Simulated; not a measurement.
# C2H4Cl2: single point in a Gaussian basis from a Python script

A script is to give a single point in a Gaussian basis; the system is C2H4Cl2. SMILES: ClCCCl.

Computed with an electronic-structure code through its Python package. Level of theory: Hartree-Fock/def2-TZVP.

## 1. The structure

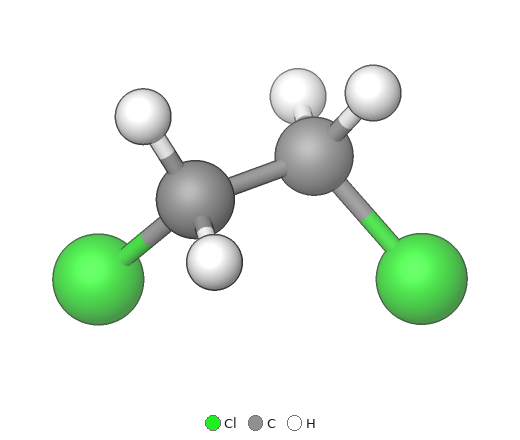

The starting structure, viewed from a chosen angle; chlorine green, carbon grey, hydrogen white.

The script holds or builds the structure itself.

## 2. The code

Contents of c2h4cl2.py:

```python
"""Single point of C2H4Cl2."""

import dft as az

mol = (
    az.Crystal.molecule()
    .atom("Cl", (-2.0042, 0.1349, -0.4766))
    .atom("C", (-0.4722, 0.5623, 0.2286))
    .atom("C", (0.5851, -0.3916, -0.2456))
    .atom("Cl", (0.4706, -2.0194, 0.4316))
    .atom("H", (-0.2188, 1.5778, -0.0976))
    .atom("H", (-0.5784, 0.5731, 1.317))
    .atom("H", (1.6218, -0.0389, 0.1162))
    .atom("H", (0.6883, -0.4554, -1.3295))
)

calculation = (
    mol.calculation()
    .basis(gaussian="def2-TZVP")
    .functional("HF")
)
result = calculation.run()
summary = result.report

for key in ("converged", "free_energy_ev", "reference_energy_ev", "n_frozen", "n_occupied", "n_virtual"):
    print(f"{key:22s} {summary[key]}")

field = summary["mean_field"]
print("<S^2> =", round(abs(field["state"]["spin_squared"]), 4), " all-electron relativity setting:", field["relativity"])
print("passes:", field["passes"])
if "symmetry" in field:
    print("occupied orbitals by irrep:", field["symmetry"]["occupied"])
```

## 3. What the engine is handed

The package turns the script's settings into the engine's input:

```yaml
crystal:
  periodic: [false, false, false]
  atoms:
    - { symbol: Cl, position_ang: [-2.0042, 0.1349, -0.4766] }
    - { symbol: C, position_ang: [-0.4722, 0.5623, 0.2286] }
    - { symbol: C, position_ang: [0.5851, -0.3916, -0.2456] }
    - { symbol: Cl, position_ang: [0.4706, -2.0194, 0.4316] }
    - { symbol: H, position_ang: [-0.2188, 1.5778, -0.0976] }
    - { symbol: H, position_ang: [-0.5784, 0.5731, 1.317] }
    - { symbol: H, position_ang: [1.6218, -0.0389, 0.1162] }
    - { symbol: H, position_ang: [0.6883, -0.4554, -1.3295] }
basis:
  gaussian:
    orbitals: def2-TZVP
hamiltonian:
  xc: hf
```

## 4. Launch

On the command line:

```bash
$ python c2h4cl2.py
```

The program printed:

```text
converged              True
free_energy_ev         -27132.767824605304
reference_energy_ev    -27132.767824605304
n_frozen               0
n_occupied             [25, 25]
n_virtual              [135, 135]
<S^2> = 0.0  all-electron relativity setting: none
passes: {'evaluations': 12, 'products': 17}
occupied orbitals by irrep: [{'A': 25}, {'A': 25}]
```

Wall time 2.5 s (1 thread of Arm Neoverse V1, shared host); peak memory 0.32 GiB.

## 5. What the engine kept of the run

From the engine's report, whether the script printed it or not:

```
             item         value
SCF cycles in all            12
         orbitals           160
total energy (eV)  -27132.76782
```

## 6. Summary of results

```
    quantity           value
total energy  -27132.7678 eV
```

The run converged in 12 cycles with 160 orbitals. The geometry is a force-field or estimated start, not a minimum of this method, and the basis set is short of its limit.
